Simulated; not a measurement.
**1 ML Fe on W(110), 1 substrate layers: which magnetic order is lowest**

Wanted: the moments of 1 ML Fe on W(110), 1 substrate layers and the energy of each order that was tried.

Program: an electronic-structure code. Level of theory: PBE; plane-wave spin-polarised DFT, collinear, PAW, self-consistent single point; PAW set soft_1. Results are calculated unless marked as measured.

In doubt: warnings of the run leave room for a lower electronic state (steps 3, 4), so energies may not be the lowest and differences between runs may mislead.

## (1) Set-up

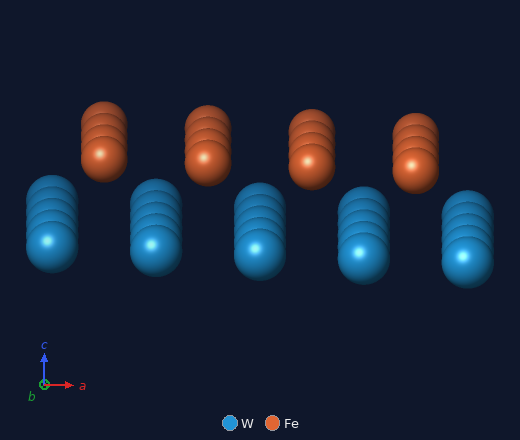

Start, viewed nearly edge on; tungsten blue, iron orange. 4×4×1 cells are drawn. Some periodic images of atoms are drawn too.

The cell holds 2 atoms: 1 W and 1 Fe. Cell: a = 2.741 Å, b = 2.741 Å, c = 16.101 Å, α = 90.0°, β = 90.0°, γ = 109.5°. pseudomorphic film on the measured substrate lattice, hard-sphere layer spacings, unrelaxed, 14 A of vacuum. Vacuum lies along c.

## (2) Order 1, typed as ferro +

A self-consistent run from these starting moments shows which magnetic state they lead to.

All moments start parallel, the simplest order.

Contents of input.yaml:

```yaml
crystal:
  lattice:
    - [1.582345, -2.237774, 0.0]
    - [1.582345, 2.237774, 0.0]
    - [0.0, 0.0, 16.101174]
  atoms:
    - { symbol: W, position: [0.0, 0.0, 0.434751] }
    - { symbol: Fe, position: [0.5, 0.5, 0.565249], spin: 2.8 }
magnetization:
  spin_polarized: true
kpoints:
  mp_grid: { grid: [14, 14, 1] }
hamiltonian:
  xc: pbe
  pseudopotentials: { kind: paw, paw: { folder: soft_1 } }
scf:
  occupations: { method: fermi_dirac, width: 0.15 }
checkpoint:
  write: ground.run
  compress: false
  write_wavefunctions: false
  write_every: 100000
```

Launch:

```
$ dft run input.yaml --threads 4 --pin off --max-ram 8192MiB --backend cpu --events-out ev --progress --plain --runs-dir out
```

Numbers of over 12 decimals in the logs are rounded to 6 here.

What it wrote:

```text
band count auto-derived: 22 (N_el = 30.0; filled up to band 15; 21 by the electrons, moments and atoms)
Engine: dft, aarch64-unknown-linux-gnu
Pseudopotentials: kind: paw
Pseudopotential: W, paw, valence charge 14, recommended cutoff 420 eV (normal), soft_1/W.paw
Pseudopotential: Fe, paw, valence charge 16, recommended cutoff 420 eV (normal), soft_1/Fe.paw
Functional definition: PBE
  parameter kappa = 0.804
  parameter beta = 0.066725
  exchange = pbe_x(kappa = kappa, mu = beta*pi^2/3)
  correlation = pbe_c(beta = beta)
Crystal: 2 atoms, lattice volume = 114.026 Å³
Basis set: ecut = 420 eV, 2259 PW (Γ)
Bands: 22, of which v1, the nominal top of the filled ones, is band 15 counted from 1 (14 counted from 0)
Symmetry: 4 space group operations
Space group: Cmm2 (ITA 35), of the structure as read, at distance tolerance 4.8e-5 Å
Magnetic group: BNS 35.165 (UNI 263), of the structure as read, at distance tolerance 4.8e-5 Å
k-points: 57 of 196
Non-local potential: W, projectors of the file, l = 0: 3, l = 1: 2, l = 2: 2, l = 3: 1
Non-local potential: Fe, projectors of the file, l = 0: 3, l = 1: 2, l = 2: 3, l = 3: 1
PAW form: soft (Blöchl's): semilocal exchange-correlation on the pseudo side does not see the compensation charge
PAW one-centre angular grid: W, 590 points (default); XC on 64 Gauss nodes
PAW one-centre angular grid: Fe, 590 points (default); XC on 64 Gauss nodes
Initial density: superposition of atomic densities (neutral atoms: chi_scale 0, normalization atom)
Starting moments: Σ|m| = 2.8 μB on 1 of 2 sites
Initial wavefunctions: pseudopotential atomic-orbital guess
Functional: x = pbe(κ = 0.804, μ = 0.219515), c = pbe(β = 0.066725)
SCF iter   1: F=—  HF=-14864.057541 eV  |F-HF|=—  |Δ(HF+E_count)|=         —  Δρ=2.51e-2 (↑1.57e-2 ↓2.51e-2)  dr2=3.99e0  dr2_m=1.99e-1  M=2.816 μB ∫|m|=3.089 μB  β_m=0.30  ethr=3.10e-3  ⟨swp⟩=8.0  Hψ=13715  notcnv=0
Mixer restart at iter 1: flushing history
preconditioner: auto → LDOS  [metal: Δε(μ)=0.025 eV  Ē_g=5.957 eV  σ=0.150 eV  W_gap=0.04  n_scr=10 (ndim 8)  ℏωp=13.0 eV  f_vac=0.607  D(μ)=2.88/eV (n_scr^D=10)]
spin=Collinear: LDOS preconditioning applied to the charge; magnetization (m = ρ↑ − ρ↓) channel mixes plain (no charge-response kernel on spin).
SCF iter   2: F=—  HF=-14863.653839 eV  |F-HF|=—  |Δ(HF+E_count)|=   4.04e-1  Δρ=1.65e-2 (↑9.45e-3 ↓1.65e-2)  dr2=1.42e0  dr2_m=8.94e-2  M=2.759 μB ∫|m|=3.088 μB  β_m=0.47  ethr=3.10e-3  ⟨swp⟩=2.6  Hψ=4899  notcnv=0
SCF iter   3: F=—  HF=-14863.640891 eV  |F-HF|=—  |Δ(HF+E_count)|=   1.29e-2  Δρ=4.64e-3 (↑4.03e-3 ↓4.64e-3)  dr2=1.09e-1  dr2_m=4.80e-3  M=2.609 μB ∫|m|=3.049 μB  β_m=0.56  ethr=3.10e-3  ⟨swp⟩=3.2  Hψ=4369  notcnv=0
SCF iter   4: F=—  HF=-14863.675788 eV  |F-HF|=—  |Δ(HF+E_count)|=   3.49e-2  Δρ=2.67e-3 (↑1.80e-3 ↓2.67e-3)  dr2=1.13e-2  dr2_m=3.43e-3  M=2.536 μB ∫|m|=3.022 μB  β_m=0.74  ethr=3.64e-4  ⟨swp⟩=2.2  Hψ=4257  notcnv=0
SCF iter   5: F=—  HF=-14863.684859 eV  |F-HF|=—  |Δ(HF+E_count)|=   9.07e-3  Δρ=1.99e-3 (↑1.99e-3 ↓6.73e-4)  dr2=3.60e-3  dr2_m=1.15e-3  M=2.498 μB ∫|m|=3.010 μB  β_m=0.75  ethr=3.77e-5  ⟨swp⟩=2.5  Hψ=5051  notcnv=0
SCF iter   6: F=—  HF=-14863.684149 eV  |F-HF|=—  |Δ(HF+E_count)|=   7.10e-4  Δρ=4.78e-4 (↑4.78e-4 ↓3.84e-4)  dr2=8.53e-4  dr2_m=8.72e-6  M=2.489 μB ∫|m|=3.008 μB  β_m=0.67  ethr=1.20e-5  ⟨swp⟩=2.1  Hψ=4366  notcnv=0
SCF iter   7: F=—  HF=-14863.684024 eV  |F-HF|=—  |Δ(HF+E_count)|=   1.25e-4  Δρ=8.04e-5 (↑8.04e-5 ↓7.89e-5)  dr2=1.93e-5  dr2_m=4.59e-6  M=2.491 μB ∫|m|=3.011 μB  β_m=0.79  ethr=2.84e-6  ⟨swp⟩=2.2  Hψ=3244  notcnv=0
SCF iter   8: F=—  HF=-14863.684030 eV  |F-HF|=—  |Δ(HF+E_count)|=   5.77e-6  Δρ=4.12e-5 (↑4.12e-5 ↓3.35e-5)  dr2=7.02e-6  dr2_m=2.76e-7  M=2.490 μB ∫|m|=3.011 μB  β_m=0.81  ethr=6.45e-8  ⟨swp⟩=2.0  Hψ=3550  notcnv=0
SCF iter   9: F=—  HF=-14863.684032 eV  |F-HF|=—  |Δ(HF+E_count)|=   1.84e-6  Δρ=7.32e-6 (↑7.28e-6 ↓7.32e-6)  dr2=2.72e-7  dr2_m=2.31e-8  M=2.490 μB ∫|m|=3.011 μB  β_m=0.91  ethr=2.34e-8  ⟨swp⟩=2.2  Hψ=3319  notcnv=0
SCF iter  10: F=-14863.684032 eV  HF=-14863.684032 eV  |F-HF|=2.54e-9  |Δ(HF+E_count)|=   1.72e-7  Δρ=3.40e-6 (↑1.77e-6 ↓3.40e-6)  dr2=1.41e-8  dr2_m=5.39e-9  M=2.490 μB ∫|m|=3.011 μB  ethr=3.33e-10  ⟨swp⟩=1.2  Hψ=6734  notcnv=0
SCF 1 converged in 10 iterations: F = -14863.684032 eV  dr2 = 1.41e-8
  greatest PAW one-centre occupation: 1.001 electrons in one spin orbital (limit 2), on the Fe atom at site 1 (counted from 0), in its partial waves of l = 1
SCF converged after 10 iterations
Magnetization: 2.4902 μB (16.2451 up, 13.7549 down)
Absolute magnetization: 3.0129 μB (∫|ρ↑−ρ↓|, with the PAW one-centre terms)
Spin contamination: 0.2777 ħ² per cell (⟨S²⟩ above its minimum at these occupations)
Per-site moments (μB) at R_I (Å): [(-0.128636, 1.085019), (2.655463, 1.085019)]
Free energy (F): -14863.684032 eV
Harris-Foulkes:  -14863.684032 eV  (|F-HF|=2.54e-9)
Internal energy: -14863.486518 eV  (E = F + TS)
E sigma→0 (E₀):  -14863.585275 eV
Entropy (-TS):   -0.197514 eV (-98.757 meV/atom)
Fermi energy:    1.558843 eV
--- Per-component energies (eV) ---
  E_band       = -853.025813
  E_kinetic    = 741.923797
  E_local      = -20853.835195  (includes V_loc(G=0)·N_el)
  E_nonlocal   = 268.339708
  E_hartree    = 9923.169814
  E_xc         = -372.257118
  E_vxc        = -365.236097  (∫ρ·V_xc dr)
  E_paw        = -9961.475839  (= ΣΔE_a)
  E_vpaw       = -490.563155  (= ΣTr[D̂ρ^β])
  E_aug_tail   = -0.000873  (compensation charges beyond the density's cutoff)
  E_ewald      = 5390.649187
  E_smearing   = -0.197514  (= −TS)
  E_closure    = 0.000000  (closes the sum)
  Σ components = -14863.684032   (vs F -14863.684032, Δ=0.00e0)
```

Run time: 8.5 s. Hardware: 4 threads of Arm Neoverse V1, shared host; peak memory 0.59 GiB; 31 s of CPU time.

Reading the cycles: dr2 is the Hartree energy of the density residual (eV), the measure of convergence; HF is the Harris–Foulkes estimate of the energy, which meets the free energy F at convergence.

Site moment by atom:

```csv
atom,site moment (μB)
W1,-0.13
Fe2,2.66
```

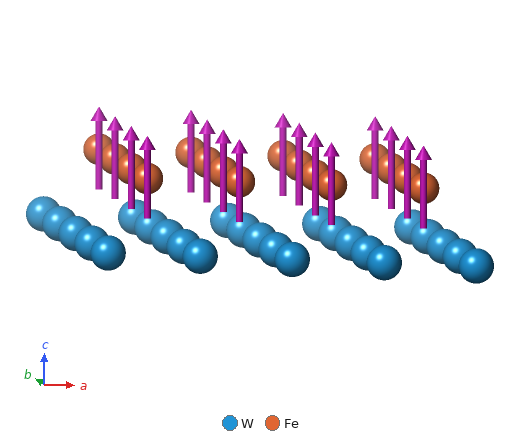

Site moment as arrows, the longest 2.66 μB. Up and down stand for the sign. Arrows give size and sign along the axis of quantisation, drawn up and down the page. 4×4×1 cells are drawn. Some periodic images of atoms are drawn too.

The run ends ferromagnetic, with moments up to 2.66 μB.

## (3) Order 2, typed as antiferro q=(1/2,1/2,0) +−

Wavevectors q are in fractions of the reciprocal vectors of the first cell as typed.

Now an order with opposed moments, at the same cutoff and smearing.

The cell is doubled to 4 atoms to hold this order.

input.yaml, the sections that differ from step 2:

```yaml
crystal:
  lattice:
    - [3.16469, -4.475548, 0.0]
    - [3.16469, 0.0, 0.0]
    - [0.0, 0.0, 16.101174]
  atoms:
    - { symbol: W, position: [0.0, 0.0, 0.434751] }
    - { symbol: W, position: [0.5, 0.0, 0.434751] }
    - { symbol: Fe, position: [0.0, 0.5, 0.565249], spin: 2.8 }
    - { symbol: Fe, position: [0.5, 0.5, 0.565249], spin: -2.8 }
kpoints:
  mp_grid: { grid: [7, 14, 1] }
# magnetization, hamiltonian, scf, checkpoint: as in step 2
```

What it wrote:

```text
[...]
Crystal: 4 atoms, lattice volume = 228.053 Å³
Basis set: ecut = 420 eV, 4469 PW (Γ)
Bands: 41, of which v1, the nominal top of the filled ones, is band 30 counted from 1 (29 counted from 0)
[... 1 set-up line as in the run before ...]
[...]
k-points: 32 of 98
[...]
Starting moments: Σ|m| = 5.6 μB on 2 of 4 sites
Starting magnetic order: antiferromagnet; a translation exchanges its spin sublattices: spin-degenerate at every k-point
[...]
SCF iter   1: F=—  HF=-29727.959294 eV  |F-HF|=—  |Δ(HF+E_count)|=         —  Δρ=1.98e-2 (↑1.98e-2 ↓1.98e-2)  dr2=8.57e0  dr2_m=2.93e-1  M=0.000 μB ∫|m|=6.196 μB  β_m=0.30  ethr=3.10e-3  ⟨swp⟩=8.8  Hψ=6415  notcnv=0
[...]
SCF iter  13: F=-29727.105867 eV  HF=-29727.105867 eV  |F-HF|=2.50e-9  |Δ(HF+E_count)|=   8.41e-9  Δρ=6.72e-7 (↑6.69e-7 ↓6.72e-7)  dr2=3.06e-9  dr2_m=2.55e-10  M=0.000 μB ∫|m|=6.049 μB  ethr=1.89e-11  ⟨swp⟩=1.3  Hψ=4389  notcnv=0
SCF 1 converged in 13 iterations: F = -29727.105867 eV  dr2 = 3.06e-9
[...]
WARN: an SCF from ferromagnetic starting moments (0.00, 0.00, -2.80, -2.80 Bohr magnetons, atom by atom) was not made, by what the run has read of turns of its moments that order reads lower: the deck asks for what bars it, or types moments that do (magnetization.spin_polarized, in the input reference, names some of the keys), or the run goes by scf.lower_state_search: light, the default, which as a rule tries one only behind a close that has lost an order of both signs, or on which an open d or half-filled 4f shell of a PAW file has lost a moment that was set nearer to Hund's than to what is left; [rest of the remark cut]
SCF converged after 13 iterations
Magnetization: 0.0000 μB (30.0000 up, 30.0000 down)
Absolute magnetization: 6.0498 μB (∫|ρ↑−ρ↓|, with the PAW one-centre terms)
[...]
Per-site moments (μB) at R_I (Å): [(-0.174465, 1.085019), (0.174465, 1.085019), (2.604823, 1.085019), (-2.604823, 1.085019)]
Free energy (F): -29727.105867 eV
[...]
Internal energy: -29726.585299 eV  (E = F + TS)
E sigma→0 (E₀):  -29726.845583 eV
Entropy (-TS):   -0.520568 eV (-130.142 meV/atom)
Fermi energy:    1.555959 eV
[...]
```

Run time: 11 s. Hardware: 4 threads; peak memory 0.74 GiB.

Site moment by atom:

```csv
atom,site moment (μB)
W1,-0.17
W2,0.17
Fe3,2.60
Fe4,-2.60
```

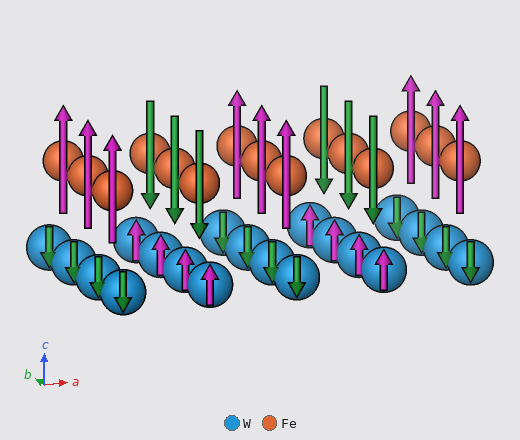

Site moment as arrows, the longest 2.60 μB. Up and down stand for the sign. Arrows give size and sign along the axis of quantisation, drawn up and down the page. Each arrow also spans its atom, so small moments look longer than they are. The two directions have two colours. 2×3×1 cells are drawn. Some periodic images of atoms are drawn too.

The run ends antiferromagnetic, with moments up to 2.60 μB, 65.5 meV an atom above the first run in free energy.

## (4) Order 3, typed as antiferro q=(0,1/2,0) +−

The density is converged from the given moments; the state reached depends on that start.

The cell is doubled to 4 atoms to hold this order.

This run holds the same structure in another cell (a 5.481 → 2.741 Å, b 3.165 → 5.481 Å, γ 54.7 → 109.5°).

input.yaml, the sections that differ from step 3:

```yaml
crystal:
  lattice:
    - [1.582345, -2.237774, 0.0]
    - [3.16469, 4.475548, 0.0]
    - [0.0, 0.0, 16.101174]
  atoms:
    - { symbol: W, position: [0.0, 0.0, 0.434751] }
    - { symbol: W, position: [0.0, 0.5, 0.434751] }
    - { symbol: Fe, position: [0.5, 0.25, 0.565249], spin: 2.8 }
    - { symbol: Fe, position: [0.5, 0.75, 0.565249], spin: -2.8 }
kpoints:
  mp_grid: { grid: [14, 7, 1] }
# magnetization, hamiltonian, scf, checkpoint: as in step 3
```

What it wrote:

```text
[...]
Crystal: 4 atoms, lattice volume = 228.053 Å³
Basis set: ecut = 420 eV, 4497 PW (Γ)
Bands: 41, of which v1, the nominal top of the filled ones, is band 30 counted from 1 (29 counted from 0)
Symmetry: 2 space group operations
[...]
k-points: 50 of 98
[...]
Starting moments: Σ|m| = 5.6 μB on 2 of 4 sites
[...]
Absolute magnetization: 6.0190 μB (∫|ρ↑−ρ↓|, with the PAW one-centre terms)
[...]
Per-site moments (μB) at R_I (Å): [(8.560009247644521e-17, 1.085019), (-3.1540531546147957e-16, 1.085019), (2.674241, 1.085019), (-2.674241, 1.085019)]
Free energy (F): -29727.280212 eV
[...]
Internal energy: -29726.867342 eV  (E = F + TS)
E sigma→0 (E₀):  -29727.073777 eV
Entropy (-TS):   -0.412870 eV (-103.218 meV/atom)
Fermi energy:    1.598137 eV
[...]
[key lines of the parts left out:]
SCF converged after 12 iterations
Magnetization: 0.0000 μB (30.0000 up, 30.0000 down)
```

It took 15 s on 4 threads; peak memory 0.87 GiB; 56 s of CPU time.

Site moment by atom:

```
atom  site moment (μB)
  W1              0.00
  W2              0.00
 Fe3              2.67
 Fe4             -2.67
```

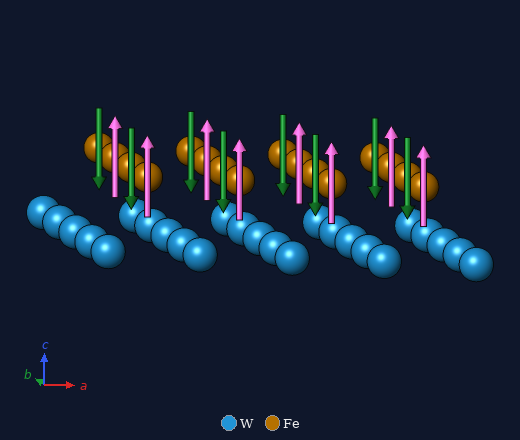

Site moment as arrows, the longest 2.67 μB. Up and down stand for the sign. Arrows give size and sign along the axis of quantisation, drawn up and down the page. The two directions have two colours. 4×2×1 cells are drawn. Some periodic images of atoms are drawn too.

The run ends antiferromagnetic, with moments up to 2.67 μB, 22.0 meV an atom above the first run in free energy.

## (5) Energies of the orders

Lowest of the starts tried; no proof of the ground state. Ranking, by row:

| typed order | final state | order kept | energy over the lowest (meV an atom) | energy (meV a magnetic atom) | largest moment (μB) | net moment (μB a cell) | atoms |
| --- | --- | --- | --- | --- | --- | --- | --- |
| ferro + | ferromagnetic | yes | 0 | 0 | 2.655 | 2.49 | 2 |
| antiferro q=(0,1/2,0) +- | antiferromagnetic | yes | 21.96 | 43.93 | 2.674 | 0 | 4 |
| antiferro q=(1/2,1/2,0) +- | antiferromagnetic | yes | 65.55 | 131.1 | 2.605 | 0 | 4 |

## (6) Check by the couplings

Couplings from a run on the lowest state (constrained moments), the nearest shells, then any above a tenth of the largest J:

| pair | distance (Å) | mean J (meV) | range within the shell (meV) |
| --- | --- | --- | --- |
| Fe–Fe | 2.74 | 13.2 | 0 |
| Fe–Fe | 3.16 | -8.50 | 0 |
| Fe–Fe | 4.48 | 2.38 | 0 |
| Fe–Fe | 5.25 | 3.97 | 0 |
| Fe–Fe | 5.48 | -1.01 | 0 |
| Fe–Fe | 6.33 | -1.02 | 0 |

With E = −Σ J e·e over ordered pairs, summed pair by pair out to 6.90 Å, the orders cost (meV a magnetic atom):

| typed order | self-consistent | from the couplings |
| --- | --- | --- |
| ferro + | 0.0 | 0.0 |
| antiferro q=(0,1/2,0) +- | 43.9 | 46.5 |
| antiferro q=(1/2,1/2,0) +- | 131.1 | 142.0 |

## (7) Outcome

| Quantity | Value |
| --- | --- |
| lowest state found | ferromagnetic (typed ferro +) |
| largest site moment in that state | 2.66 μB |
| net moment a cell in that state | 2.49 μB |
| next state | antiferromagnetic, 43.9 meV a magnetic atom higher |

In words: Of the runs that finished, the ferromagnetic state from the start «ferro +» lies lowest, with moments up to 2.66 μB, 44 meV a magnetic atom below the next, an antiferromagnetic state. The moments on Fe change by no more than 3 % between the orders, so they keep their size. The couplings rank the orders as the self-consistent runs do; the largest miss is 10.9 meV, on an order at 131 meV.

Caveats: Only free energies at a smearing of 0.15 eV are compared; with states at the Fermi level the differences shift at zero width. Only 3 distinct end states were reached, which is no proof of the ground state: further patterns and wavevectors are not in the ranking.

[Logs and program files are shortened in this print: banners, set-up blocks, solver, clock and traceback lines can be left out without a mark of their own.]

[Logs are printed without paths, hosts, clocks, repeated set-up lines and the standing remarks that a program may print on its own settings, such as how far it seeks lower states.]

[Hosts, paths, dates, database ids (printed as entryN), source tags and the programs' standing remarks are cut or masked in the printed files.]

[Where a cell is said to come from a database of computed structures, the database is the Materials Project.]
